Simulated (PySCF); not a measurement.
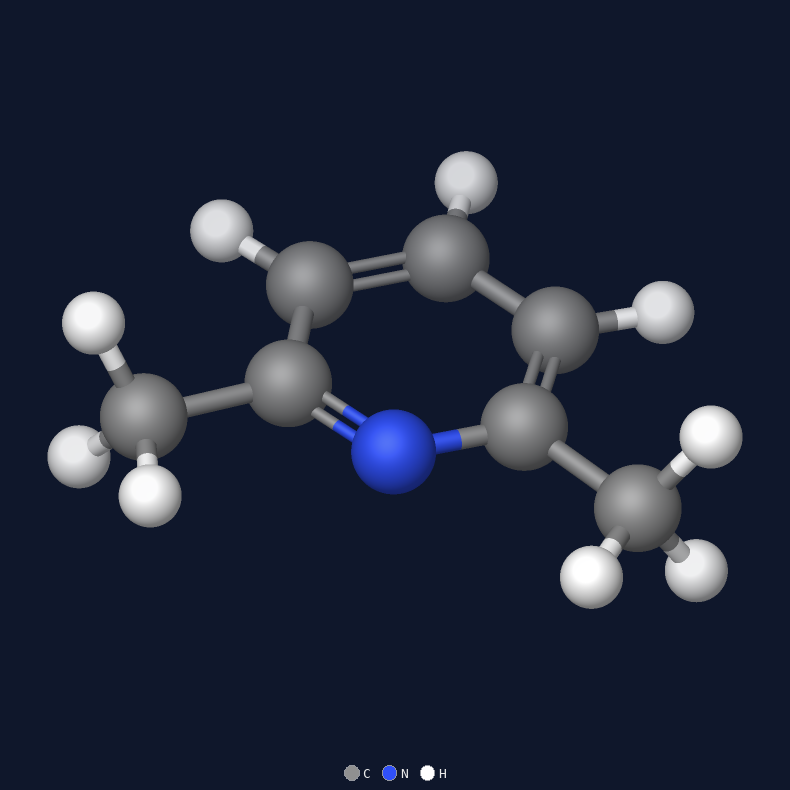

The picture shows a molecular structure as a ball-and-stick model. Multiple sticks mark multiple bonds (one Kekulé form).

The computed structure is the end point of a GFN2-xTB optimisation. No frequency run is at hand to confirm it as a minimum.

Identify the structure.

It has 17 atoms: 7 carbon, 9 hydrogen and 1 nitrogen (C₇H₉N). Its SMILES string is `Cc1cccc(C)n1`. Independent rings (smallest set): 1 of 6 members, 1 of them aromatic. The point group is C2v. Coordination: 2 C tetrahedral; 5 C trigonal planar; 1 N bent.

The parts below concern this one geometry. Atoms keep their numbers from picture to picture.

### Geometry

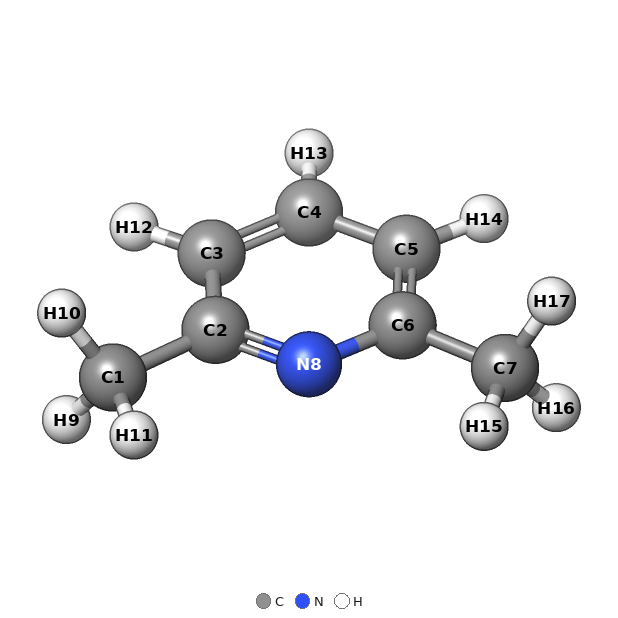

Atoms carry their numbers in the input. No frequency run is at hand to confirm it as a minimum.

Give these bond angles: C3–C4–C5, C3–C4–H13, C2–C3–C4, C4–C3–H12, C2–C3–H12, C1–C2–C3, C3–C2–N8, C1–C2–N8, C2–C1–H11, C2–C1–H9, C2–N8–C6.

```
    angle  degrees
 C3–C4–C5    119.0
C3–C4–H13    120.5
 C2–C3–C4    118.6
C4–C3–H12    121.1
C2–C3–H12    120.3
 C1–C2–C3    121.3
 C3–C2–N8    122.1
 C1–C2–N8    116.7
C2–C1–H11    109.5
 C2–C1–H9    110.3
 C2–N8–C6    119.7
```

### Spin–spin coupling

No frequency run is at hand to confirm it as a minimum. Properties computed with B3LYP/pcJ-1 indirect spin-spin coupling, non-relativistic, gas phase (PySCF 2.14.0). Isotopes: 13C, 1H, 15N.

Give the spin–spin coupling constants of these pairs, with the number of bonds between them: C2/N8, C1/N8, C3/N8, C5/N8, C7/N8, N8/H12, N8/H15, N8/H16, N8/H14.

```tsv
pair	bonds apart	J (Hz)
C2, N8	1	−2.3
C1, N8	2	−12.1
C3, N8	2	2.6
C5, N8	2	2.6
C7, N8	2	−12.1
N8, H12	3	−1.0
N8, H15	3	−3.3
N8, H16	3	−2.4
N8, H14	3	−1.0
```

### Charges

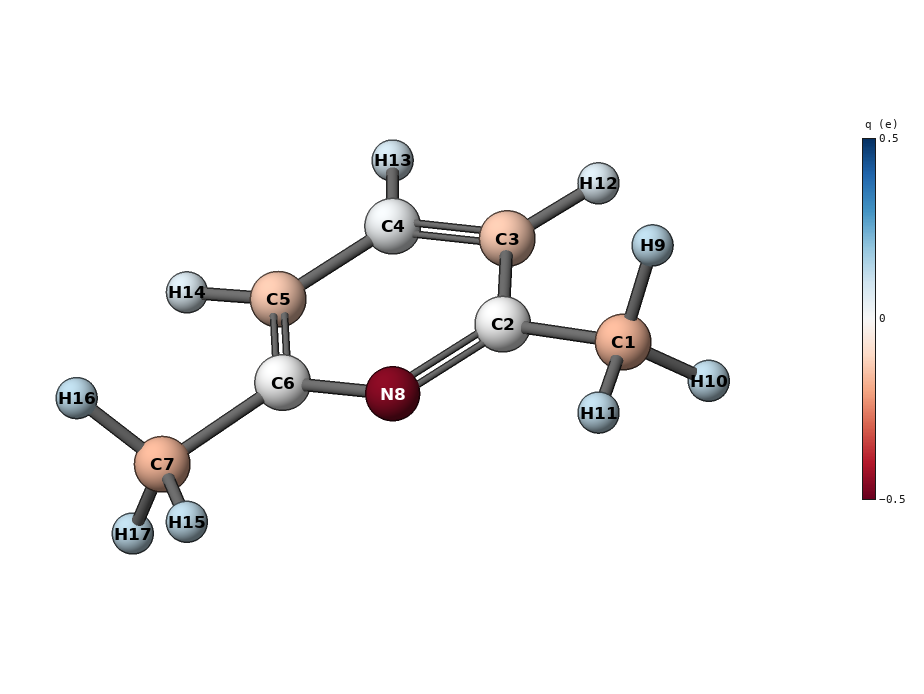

Atoms are coloured by their Mulliken charges. No frequency run is at hand to confirm it as a minimum. Level of theory: PBE0/pcSseg-1, gas phase (PySCF 2.14.0).

Question: Which atom carries the highest charge (most positive or least negative)?

Answer: H9, H10, H11, H15, H16, H17 (0.13 e).

Question: And the lowest?

Answer: N8 (−0.45 e).

List the Mulliken charges.

```tsv
atom	value (e)
C1	−0.16
C2	0.00
C3	−0.13
C4	0.02
C5	−0.13
C6	0.00
C7	−0.16
N8	−0.45
H9	0.13
H10	0.13
H11	0.13
H12	0.07
H13	0.09
H14	0.07
H15	0.13
H16	0.13
H17	0.13
```

### Ring current

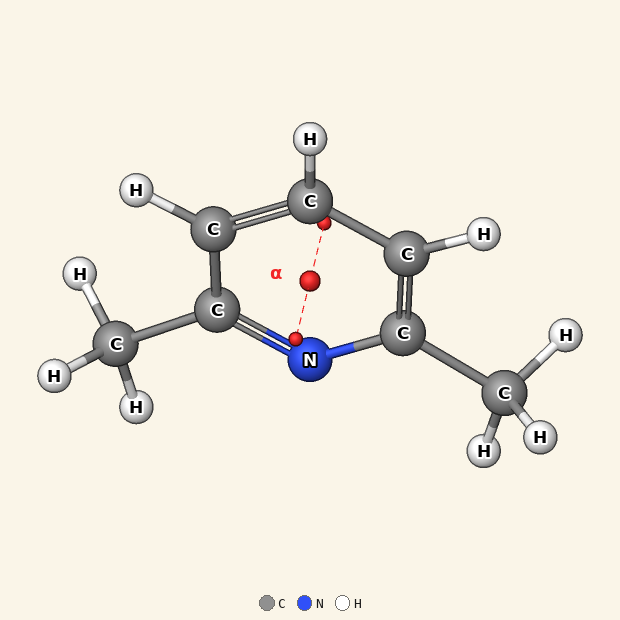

The small points mark where nucleus-independent chemical shifts (NICS) were computed: at the centre of each lettered ring and 1 Å above and below it. No frequency run is at hand to confirm it as a minimum. Properties computed with GIAO PBE0/pcSseg-1 NMR shielding, non-relativistic, gas phase (PySCF 2.14.0).

Give NICS(0), NICS(1) and the out-of-plane component NICS(1)zz for each ring (means of the two sides).

```json
{"ring": "α", "members": "C5N", "NICS(0)": "−7.0", "NICS(1)": "−10.9", "NICS(1)zz": "−26.7"}
```

Values in ppm.

Question: What do the values say about the ring currents?

Answer: Ring α: diatropic, as in an aromatic ring. NICS is one index among several.

### Quadrupole coupling

No frequency run is at hand to confirm it as a minimum. Electric field gradients from the ground-state density, B3LYP/pcJ-1 (PySCF 2.14.0), non-relativistic apart from any core potentials.

Give the largest field-gradient component, the quadrupole coupling constant and the asymmetry for 14N at N8 (Q = 20.44 mb).

```tsv
atom	V_zz (a.u.)	e²qQ/h (MHz)	η
N8	−1.074	−5.16	0.29
```

Mulliken values depend strongly on the basis set and can even reverse the polarity of a bond.

Wall-clock times with 17 atoms in the input: PBE0/pcSseg-1 NMR shielding, 25 s; B3LYP/pcJ-1 indirect spin-spin coupling, 90 s. They ran on one thread (processor not recorded). This isn't a like-for-like benchmark.
